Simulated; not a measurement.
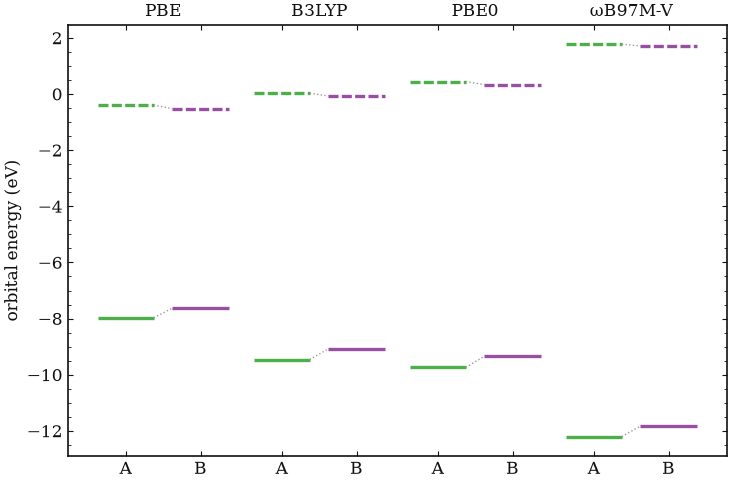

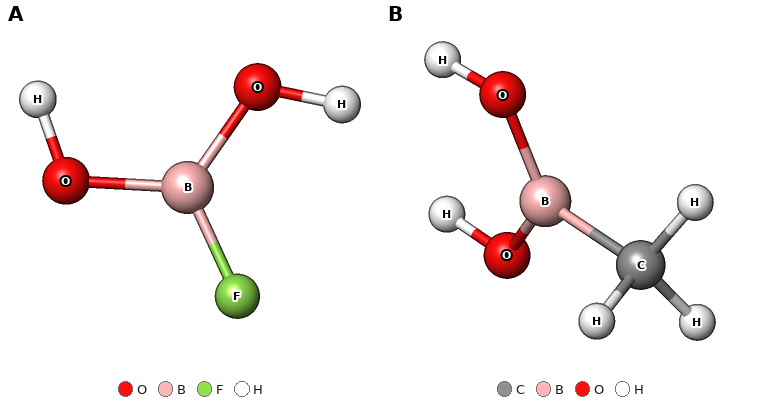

One change: A, BH₂O₂F (SMILES OB(O)F), becomes B, CH₅BO₂ (SMILES CB(O)O). F on B is replaced by CH₃. HOMO (solid) and LUMO (dashed) computed in def2-TZVPP at PBE0-D4/def2-TZVP geometries, both minima by their frequencies, gas phase. Empty levels above zero depend strongly on the basis.

> What does the change do to HOMO and LUMO?

PBE: the HOMO rises by 0.34 eV, the LUMO falls by 0.12 eV, and the separation goes from 7.57 to 7.11 eV. B3LYP: the HOMO rises by 0.39 eV, the LUMO falls by 0.10 eV, and the separation goes from 9.49 to 9.00 eV. PBE0: the HOMO rises by 0.40 eV, the LUMO falls by 0.11 eV, and the separation goes from 10.18 to 9.67 eV. ωB97M-V: the HOMO rises by 0.38 eV, the LUMO falls by 0.06 eV, and the separation goes from 13.98 to 13.54 eV.

> Do the functionals agree on the effect?

They agree on the direction for both levels; the HOMO shift lies between 0.34 and 0.40 eV and the LUMO shift between −0.12 and −0.06 eV, while the separations themselves differ by up to 6.4 eV between functionals.
